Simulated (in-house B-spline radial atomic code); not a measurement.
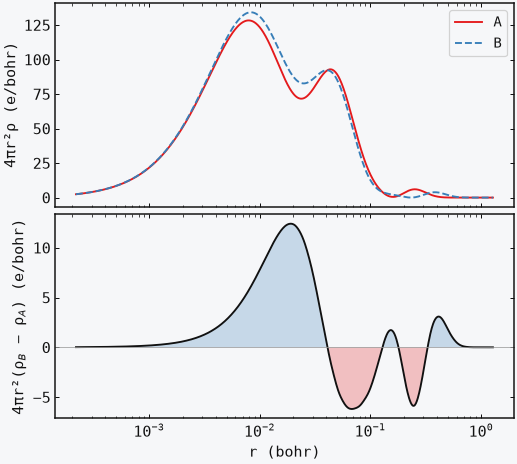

The U⁸⁴⁺ ion was computed in two configurations: [He] 2s2 2p3 4s1 (2p3/2: 3); [He] 2s2 2p3 5f1 (2p1/2: 2, 2p3/2: 1, 5f7/2: 1). The calculation used an in-house B-spline radial code at this level: Dirac-Hartree-Fock, average of configuration, Fermi nucleus, basis-set limit.

The plot shows both radial densities and the radial density of run B less that of run A; on the logarithmic r axis, areas aren't charges.

Which run is A and which is B? Where does the charge move?

A is [He] 2s2 2p3 4s1 (2p3/2: 3); B is [He] 2s2 2p3 5f1 (2p1/2: 2, 2p3/2: 1, 5f7/2: 1). B holds 0.88 electrons more than A where the difference is positive (most at r = 0.019 bohr) and 0.88 electrons fewer where it is negative (most at r = 0.068 bohr), with no net change. The energy of B less that of A is −5064 eV.

Of two timed runs behind this, the shorter took 0.2 s of wall time and the longer 0.3 s, on one thread (processor not recorded).
